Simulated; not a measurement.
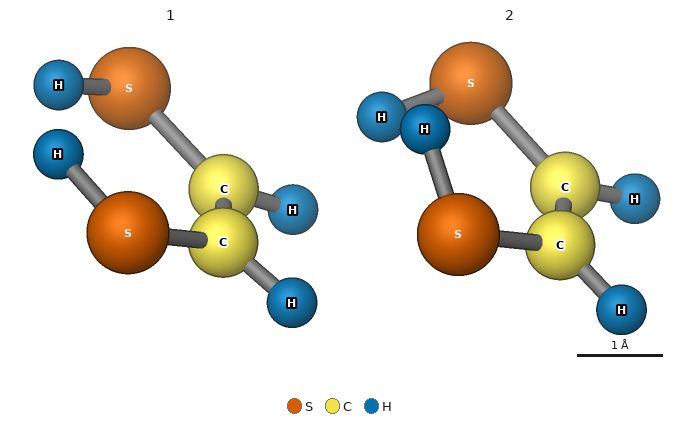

Two geometries of C₂H₄S₂, drawn at one scale. One is the start of a relaxation, the other its converged end. The picture is a ball-and-stick view, seen from a free direction.

Method: RKS PBE/STO-3G. Set-up: no spin polarisation; force threshold 0.015 eV/Å; at most 40 steps.

**Which geometry has the lower energy?**

Structure 1 is the relaxed one. The run was meant to prepare an end point of a later path (torsion) calculation, from a guessed geometry; whether the relaxed structure still is that end point isn't judged here. The largest moves after the best rigid fit, 0.48 Å, are those of H atoms. Largest moves by element: H 0.48 Å, S 0.17 Å, C 0.05 Å. Among the contacts that change: H–S 1.336 → 1.376 Å, C–C 1.329 → 1.360 Å, C–H 1.078 → 1.102 Å, C–S 1.754 → 1.775 Å. Bond angles that change, for instance: S–C–C 127.8° → 130.9°, C–C–H 120.4° → 117.4°. Among other motions, groups turn about C–S by about 20°, C–S by about 20°. Over 11 accepted moves (13 points after the start) the energy falls by 0.153 eV. The largest force component goes from 1.3 to 0.0061 eV/Å. The line search rejected the trial steps at points 6, 10 of the run, counted from 0. The run took roughly 25 core-seconds on a shared host.

Limits of the set-up: STO-3G is a minimal basis, so the numbers are rough.
